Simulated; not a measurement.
**Nudged elastic band of AlSiN₂H₇O**

- system: AlSiN₂H₇O
- method: RKS PBE-D4/def2-SVP

It belongs to a series of runs on one base structure; here: band between the two ends.

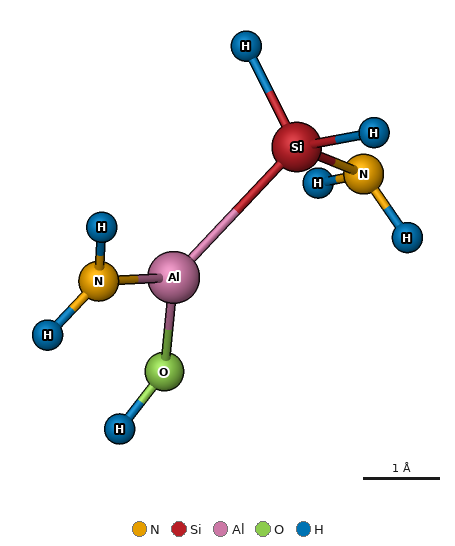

Figure 1. The structure as given in the input (ball-and-stick view, seen at a tilt). Sticks mark near contacts. Bond lengths as drawn: Al–N 1.79 Å, Al–O 1.73 Å, Al–Si 2.46 Å, H–N 1.02 to 1.03 Å, H–O 0.97 Å, H–Si 1.51 Å and N–Si 1.77 Å.

**Input**
```yaml
crystal:
  periodic: [false, false, false]
  atoms:
    - { symbol: "N", position_ang: [-1.939738, 0.70944, 1.617258] }
    - { symbol: Si, position_ang: [-0.706991, -0.512818, 1.261183] }
    - { symbol: Al, position_ang: [0.619708, -0.00486, -0.746092] }
    - { symbol: "N", position_ang: [2.025336, -0.932802, -1.353677] }
    - { symbol: O, position_ang: [0.066577, 1.407845, -1.578187] }
    - { symbol: H, position_ang: [-1.550099, 1.634267, 1.834718] }
    - { symbol: H, position_ang: [-2.615655, 0.845352, 0.856092] }
    - { symbol: H, position_ang: [0.168277, -0.623489, 2.488323] }
    - { symbol: H, position_ang: [-1.421425, -1.837915, 1.124337] }
    - { symbol: H, position_ang: [2.386308, -1.772754, -0.894318] }
    - { symbol: H, position_ang: [2.589348, -0.730211, -2.18303] }
    - { symbol: H, position_ang: [0.455353, 1.762646, -2.392608] }
basis:
  gaussian: { orbitals: def2-SVP }
hamiltonian:
  xc: pbe
  dispersion: d4
neb:
  order_check: false
  images: 7
  f_tol: 0.03
  max_iterations: 60
  initial_path: idpp
  final_atoms:
    - { symbol: "N", position_ang: [-1.55586786, 0.95787127, 1.55264681] }
    - { symbol: Si, position_ang: [-0.78841325, -0.57469013, 1.15407282] }
    - { symbol: Al, position_ang: [0.60375065, -0.03280917, -0.77641306] }
    - { symbol: "N", position_ang: [2.12179345, -0.85044973, -1.24617544] }
    - { symbol: O, position_ang: [-0.0511878, 1.28256349, -1.68637109] }
    - { symbol: H, position_ang: [-1.87528168, 1.51092718, 0.75160587] }
    - { symbol: H, position_ang: [-2.26606915, 0.97748244, 2.29074337] }
    - { symbol: H, position_ang: [0.0101663, -1.03225559, 2.35352489] }
    - { symbol: H, position_ang: [-1.72390831, -1.74243861, 0.86801045] }
    - { symbol: H, position_ang: [2.53958545, -1.61529203, -0.71074473] }
    - { symbol: H, position_ang: [2.71120169, -0.6371127, -2.05423427] }
    - { symbol: H, position_ang: [0.3512295, 1.70090457, -2.46266662] }
```

Run as:
```bash
dft run input.yaml --threads 2 --pin off --max-ram 3072MiB --backend cpu --events-out ev --progress --plain --runs-dir out
```

**The program's output**
```
Engine: dft, x86_64-unknown-linux-gnu
Functional definition: PBE
  parameter kappa = 0.804
  parameter beta = 0.06672455060314922
  exchange = pbe_x(kappa = kappa, mu = beta*pi^2/3)
  correlation = pbe_c(beta = beta)
1282 factors; their error is unknown
mean field evaluation 1: about -19575.1803 eV, gradient 1.0e2 eV
mean field evaluation 2: about -19456.6386 eV, gradient 2.2e2 eV
mean field evaluation 4: about -19594.9481 eV, gradient 2.5e1 eV
mean field evaluation 8: about -19596.2924 eV, gradient 3.3e-1 eV
mean field evaluation 16: about -19596.2160 eV, gradient 1.3e-3 eV
mean field -19596.21602153 eV, -720.1476559988 hartree, gradient 5.6e-5 eV, S^2 0.000000; 0 other end points of the search recorded, 0 dependent functions left out
the calculation of the forces begins
reference -19596.21606690 eV, -720.1476576661 hartree; 28, 28 occupied and 85, 85 virtual orbitals, 1282 factors
1282 factors; their error is unknown
mean field evaluation 32: about -19596.2624 eV, gradient 9.7e-3 eV
mean field -19596.26244245 eV, -720.1493619361 hartree, gradient 4.5e-5 eV, S^2 0.000000; 0 other end points of the search recorded, 0 dependent functions left out
[... from here on the field's lines of each further geometry are left out, up to the last ...]
NEB iter   1: max|band force component| = 4.552e-1 eV/Å  barrier→ = 0.0648 eV  barrier← = 0.1161 eV  CI = image 4  Δτ_max = 0.1985 Å  (256 SCF iters)
NEB iter   2: max|band force component| = 2.808e-1 eV/Å  barrier→ = 0.0208 eV  barrier← = 0.0721 eV  CI = image 3  Δτ_max = 0.0749 Å  (198 SCF iters)
NEB iter   3: max|band force component| = 1.471e-1 eV/Å  barrier→ = 0.0113 eV  barrier← = 0.0626 eV  CI = image 3  Δτ_max = 0.0734 Å  (206 SCF iters)
NEB iter   4: max|band force component| = 8.421e-2 eV/Å  barrier→ = 0.0092 eV  barrier← = 0.0605 eV  CI = image 3  Δτ_max = 0.0782 Å  (207 SCF iters)
NEB iter   5: max|band force component| = 8.593e-2 eV/Å  barrier→ = 0.0073 eV  barrier← = 0.0586 eV  CI = image 3  Δτ_max = 0.0392 Å  (202 SCF iters)
NEB iter   6: max|band force component| = 4.938e-2 eV/Å  barrier→ = 0.0063 eV  barrier← = 0.0576 eV  CI = image 3  Δτ_max = 0.0392 Å  (206 SCF iters)
NEB iter   7: max|band force component| = 4.797e-2 eV/Å  barrier→ = 0.0053 eV  barrier← = 0.0566 eV  CI = image 3  Δτ_max = 0.0393 Å  (199 SCF iters)
NEB iter   8: max|band force component| = 5.017e-2 eV/Å  barrier→ = 0.0044 eV  barrier← = 0.0558 eV  CI = image 3  Δτ_max = 0.0196 Å  (201 SCF iters)
NEB iter   9: max|band force component| = 3.811e-2 eV/Å  barrier→ = 0.0041 eV  barrier← = 0.0554 eV  CI = image 3  Δτ_max = 0.0196 Å  (203 SCF iters)
NEB iter  10: max|band force component| = 3.160e-2 eV/Å  barrier→ = 0.0038 eV  barrier← = 0.0551 eV  CI = image 3  Δτ_max = 0.0196 Å  (196 SCF iters)
NEB iter  11: max|band force component| = 2.332e-2 eV/Å  barrier→ = 0.0035 eV  barrier← = 0.0548 eV  CI = image 3  Δτ_max = 0.0196 Å  (197 SCF iters)
NEB iter  12: max|band force component| = 3.239e-2 eV/Å  barrier→ = 0.0032 eV  barrier← = 0.0545 eV  CI = image 3  Δτ_max = 0.0391 Å  (30 SCF iters)
the calculation of the forces begins
reference -19596.25950361 eV, -720.1492539360 hartree; 28, 28 occupied and 85, 85 virtual orbitals, 1282 factors
1282 factors; their error is unknown
mean field -19596.21104003 eV, -720.1474729322 hartree, gradient 2.4e-5 eV, S^2 0.000000; 1 other end points of the search recorded, 0 dependent functions left out
the calculation of the forces begins
reference -19596.21108512 eV, -720.1474745891 hartree; 28, 28 occupied and 85, 85 virtual orbitals, 1282 factors
NEB iter  13: max|band force component| = 2.563e-2 eV/Å  barrier→ = 0.0028 eV  barrier← = 0.0542 eV  CI = image 3  Δτ_max = 0.0000 Å  (410 SCF iters)
```

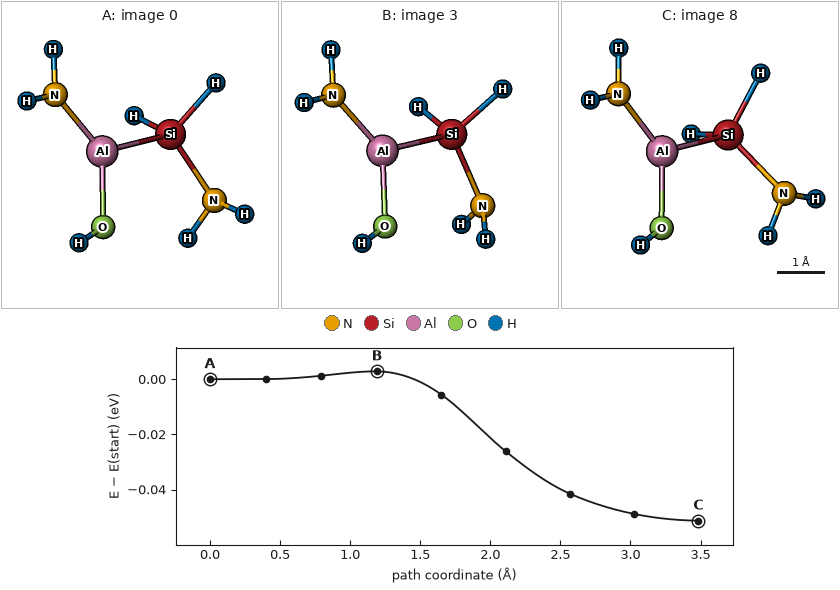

Figure 2. Images of the last band (counted from 0; ball-and-stick, seen at a tilt) above the energy along the path; the line is a cubic interpolation that uses the forces. The highest image is number 3, 0.003 eV above the start and 0.054 eV above the end (the climbing image); the end lies 0.051 eV below the start. The path is 3.48 Å long. The band converged in 13 iterations.

```
Total energy: -19596.44305362 eV, -720.1559992742 hartree
Atom 0 at    -2.029405     0.694534     1.390435 Å, force    -0.002287    -0.004709    -0.011352 eV/Å
Atom 1 at    -0.726129    -0.494148     1.266249 Å, force    -0.003728     0.005258    -0.001831 eV/Å
Atom 2 at     0.732163     0.050440    -0.629049 Å, force    -0.001277     0.000759     0.002578 eV/Å
Atom 3 at     2.073625    -0.932980    -1.288790 Å, force     0.001651    -0.000309    -0.003160 eV/Å
Atom 4 at     0.311192     1.577181    -1.326220 Å, force     0.003558    -0.002612    -0.000556 eV/Å
Atom 5 at    -1.812786     1.623276     1.014152 Å, force     0.003806    -0.001744     0.004072 eV/Å
Atom 6 at    -2.926352     0.392030     0.999063 Å, force     0.001737    -0.001504     0.005055 eV/Å
Atom 7 at     0.050552    -0.582156     2.562658 Å, force    -0.000232     0.002399     0.001096 eV/Å
Atom 8 at    -1.384304    -1.846293     1.106916 Å, force     0.001009     0.000258     0.001797 eV/Å
Atom 9 at     2.360953    -1.833726    -0.898200 Å, force    -0.003003    -0.000204     0.000976 eV/Å
Atom 10 at     2.667577    -0.705306    -2.089986 Å, force    -0.001145     0.001054    -0.000410 eV/Å
Atom 11 at     0.759913     2.001849    -2.073230 Å, force    -0.000089     0.001354     0.001735 eV/Å
Dipole moment:     0.273086    -0.015259    -0.530258 e Å
this run last wrote the band of iteration 13 to [file]; this run last wrote the band within `neb.f_tol` of iteration 11 to [file]
```

**The last band as extended XYZ (Å, eV, eV/Å)**
```
12
Properties=species:S:1:pos:R:3:forces:R:3 image=0 energy=-19596.44585
N    -1.9397    0.7094    1.6173   -0.0037   0.0039   0.0017
Si   -0.7070   -0.5128    1.2612    0.0021  -0.0050  -0.0014
Al    0.6197   -0.0049   -0.7461    0.0006   0.0002   0.0010
N     2.0253   -0.9328   -1.3537    0.0053  -0.0057   0.0004
O     0.0666    1.4078   -1.5782    0.0013   0.0046  -0.0097
H    -1.5501    1.6343    1.8347    0.0004   0.0013   0.0003
H    -2.6157    0.8454    0.8561    0.0008   0.0004  -0.0016
H     0.1683   -0.6235    2.4883   -0.0021  -0.0011   0.0000
H    -1.4214   -1.8379    1.1243    0.0029   0.0001   0.0014
H     2.3863   -1.7728   -0.8943    0.0014   0.0029  -0.0045
H     2.5893   -0.7302   -2.1830   -0.0053  -0.0010   0.0050
H     0.4554    1.7626   -2.3926   -0.0037  -0.0006   0.0073
12
Properties=species:S:1:pos:R:3:forces:R:3 image=1 energy=-19596.44580
N    -2.0041    0.6696    1.5480    0.0004   0.0123  -0.0138
Si   -0.7029   -0.5030    1.2735    0.0020   0.0028   0.0001
Al    0.6593    0.0175   -0.7063   -0.0042   0.0012   0.0013
N     2.0239   -0.9458   -1.3507    0.0028  -0.0008  -0.0033
O     0.1697    1.4851   -1.4818    0.0002  -0.0012   0.0004
H    -1.6698    1.6371    1.6354   -0.0021  -0.0049   0.0081
H    -2.7116    0.6722    0.8033    0.0005  -0.0061   0.0047
H     0.1418   -0.5406    2.5263    0.0007  -0.0004   0.0027
H    -1.3571   -1.8603    1.1599   -0.0004  -0.0019  -0.0011
H     2.3514   -1.8175   -0.9271   -0.0009  -0.0005   0.0006
H     2.5933   -0.7333   -2.1737    0.0006  -0.0010   0.0002
H     0.5832    1.8638   -2.2727    0.0003   0.0004   0.0000
12
Properties=species:S:1:pos:R:3:forces:R:3 image=2 energy=-19596.44458
N    -2.0256    0.6734    1.4834   -0.0088   0.0151  -0.0058
Si   -0.7101   -0.4943    1.2747    0.0123  -0.0049  -0.0043
Al    0.6952    0.0352   -0.6698   -0.0034  -0.0004  -0.0034
N     2.0427   -0.9435   -1.3264    0.0013  -0.0019  -0.0021
O     0.2505    1.5385   -1.4028   -0.0001  -0.0026   0.0046
H    -1.7476    1.6511    1.3385   -0.0003  -0.0019   0.0112
H    -2.8295    0.4968    0.8706    0.0033  -0.0074  -0.0004
H     0.1104   -0.5482    2.5438   -0.0007   0.0097   0.0076
H    -1.3672   -1.8488    1.1506   -0.0028  -0.0060  -0.0059
H     2.3478   -1.8312   -0.9198   -0.0026  -0.0011  -0.0001
H     2.6228   -0.7258   -2.1405    0.0000   0.0010   0.0001
H     0.6877    1.9415   -2.1684    0.0019   0.0004  -0.0014
12
Properties=species:S:1:pos:R:3:forces:R:3 image=3 energy=-19596.44301
N    -2.0294    0.6945    1.3904   -0.0023  -0.0047  -0.0114
Si   -0.7261   -0.4941    1.2662   -0.0037   0.0053  -0.0018
Al    0.7322    0.0504   -0.6290   -0.0013   0.0008   0.0026
N     2.0736   -0.9330   -1.2888    0.0017  -0.0003  -0.0032
O     0.3112    1.5772   -1.3262    0.0036  -0.0026  -0.0006
H    -1.8128    1.6233    1.0142    0.0038  -0.0017   0.0041
H    -2.9264    0.3920    0.9991    0.0017  -0.0015   0.0051
H     0.0506   -0.5822    2.5627   -0.0002   0.0024   0.0011
H    -1.3843   -1.8463    1.1069    0.0010   0.0003   0.0018
H     2.3610   -1.8337   -0.8982   -0.0030  -0.0002   0.0010
H     2.6676   -0.7053   -2.0900   -0.0011   0.0011  -0.0004
H     0.7599    2.0018   -2.0732   -0.0001   0.0014   0.0017
12
Properties=species:S:1:pos:R:3:forces:R:3 image=4 energy=-19596.45144
N    -2.0053    0.7201    1.2781   -0.0200   0.0264  -0.0207
Si   -0.7642   -0.5239    1.2284    0.0114  -0.0131  -0.0026
Al    0.7601    0.0652   -0.5922   -0.0021   0.0052   0.0012
N     2.1281   -0.9008   -1.2188    0.0038   0.0006  -0.0028
O     0.3265    1.5876   -1.2896   -0.0005  -0.0036   0.0047
H    -1.8518    1.5489    0.6985    0.0080  -0.0094  -0.0165
H    -2.9865    0.4369    1.2329    0.0058  -0.0042   0.0347
H    -0.0497   -0.6853    2.5550   -0.0020  -0.0005   0.0039
H    -1.4111   -1.8740    0.9936   -0.0046  -0.0041  -0.0072
H     2.4142   -1.8009   -0.8258   -0.0013   0.0004   0.0025
H     2.7379   -0.6639   -2.0050    0.0012   0.0015   0.0008
H     0.7787    2.0349   -2.0209    0.0005   0.0009   0.0020
12
Properties=species:S:1:pos:R:3:forces:R:3 image=5 energy=-19596.47199
N    -1.9813    0.7413    1.2028   -0.0175   0.0176  -0.0105
Si   -0.8182   -0.5704    1.1666    0.0087  -0.0122  -0.0032
Al    0.7761    0.0734   -0.5680   -0.0016   0.0043  -0.0013
N     2.1894   -0.8606   -1.1375    0.0050   0.0018  -0.0010
O     0.3219    1.5810   -1.2828   -0.0026  -0.0053   0.0021
H    -1.9203    1.4364    0.4553    0.0016  -0.0140  -0.0186
H    -2.9561    0.5620    1.4538    0.0129   0.0131   0.0337
H    -0.1742   -0.7882    2.5205   -0.0044  -0.0066  -0.0006
H    -1.4479   -1.9168    0.8500   -0.0033  -0.0036  -0.0084
H     2.4769   -1.7569   -0.7371   -0.0005   0.0022   0.0047
H     2.8259   -0.6077   -1.8971    0.0027   0.0034   0.0036
H     0.7848    2.0514   -1.9923   -0.0010  -0.0007  -0.0005
12
Properties=species:S:1:pos:R:3:forces:R:3 image=6 energy=-19596.48737
N    -1.9513    0.7681    1.1943   -0.0088   0.0034   0.0025
Si   -0.8795   -0.6176    1.0814    0.0037  -0.0074  -0.0052
Al    0.7760    0.0712   -0.5757    0.0018   0.0001  -0.0006
N     2.2615   -0.8073   -1.0401    0.0016   0.0016   0.0018
O     0.3011    1.5450   -1.3432   -0.0029  -0.0033  -0.0036
H    -2.0163    1.3560    0.3590   -0.0035  -0.0013  -0.0038
H    -2.8714    0.6670    1.6314    0.0114   0.0096   0.0130
H    -0.2859   -0.9201    2.4401   -0.0015  -0.0058  -0.0026
H    -1.5435   -1.9276    0.6798   -0.0055  -0.0006  -0.0054
H     2.5612   -1.6844   -0.6075    0.0019   0.0029   0.0043
H     2.9347   -0.5354   -1.7604    0.0028   0.0027   0.0037
H     0.7902    2.0299   -2.0249   -0.0009  -0.0018  -0.0041
12
Properties=species:S:1:pos:R:3:forces:R:3 image=7 energy=-19596.49471
N    -1.9252    0.7786    1.2125   -0.0020   0.0031   0.0060
Si   -0.9373   -0.6583    0.9936    0.0007  -0.0034  -0.0040
Al    0.7672    0.0598   -0.5999    0.0017  -0.0024  -0.0015
N     2.3285   -0.7456   -0.9293    0.0007   0.0034  -0.0003
O     0.2719    1.4826   -1.4461   -0.0038  -0.0003  -0.0016
H    -2.0577    1.3592    0.3794    0.0001   0.0003  -0.0009
H    -2.8029    0.7101    1.7358    0.0033   0.0017   0.0031
H    -0.3699   -1.0703    2.3336   -0.0003  -0.0030  -0.0012
H    -1.6665   -1.9051    0.5091   -0.0027   0.0011  -0.0026
H     2.6498   -1.5844   -0.4400    0.0000   0.0017   0.0036
H     3.0345   -0.4573   -1.6107    0.0015   0.0004   0.0022
H     0.7847    1.9755   -2.1040    0.0007  -0.0026  -0.0028
12
Properties=species:S:1:pos:R:3:forces:R:3 image=8 energy=-19596.49716
N    -1.7769    0.8748    1.3502    0.0037  -0.0007  -0.0024
Si   -0.8938   -0.6173    1.0498    0.0025   0.0028  -0.0043
Al    0.6945   -0.0006   -0.6981   -0.0073   0.0058  -0.0006
N     2.2960   -0.7424   -0.9790   -0.0004   0.0021  -0.0014
O     0.0923    1.2859   -1.6826    0.0107  -0.0012  -0.0033
H    -2.0230    1.4155    0.5156   -0.0020   0.0007   0.0020
H    -2.5715    0.8571    1.9966   -0.0038   0.0007   0.0023
H    -0.2256   -1.0414    2.3380    0.0004   0.0002   0.0011
H    -1.7304   -1.8273    0.6539   -0.0032  -0.0026   0.0003
H     2.6821   -1.4887   -0.3957    0.0058  -0.0023  -0.0007
H     2.9681   -0.4974   -1.7098    0.0008  -0.0024   0.0014
H     0.5653    1.7265   -2.4049   -0.0071  -0.0030   0.0056
```

**Results in brief**

| quantity | value |
| --- | --- |
| outcome | converged |
| highest image above the start | 0.003 eV |
| highest image above the end | 0.054 eV |
| hardware | 2 threads of Intel Xeon (Granite Rapids), 16 GiB of memory available, shared host |
| wall time | 1.7 min (CPU time 3.3 min) |
| peak memory | 0.18 GiB |

**Remarks**

Whether the highest image is a saddle point, and of what order, was not checked.
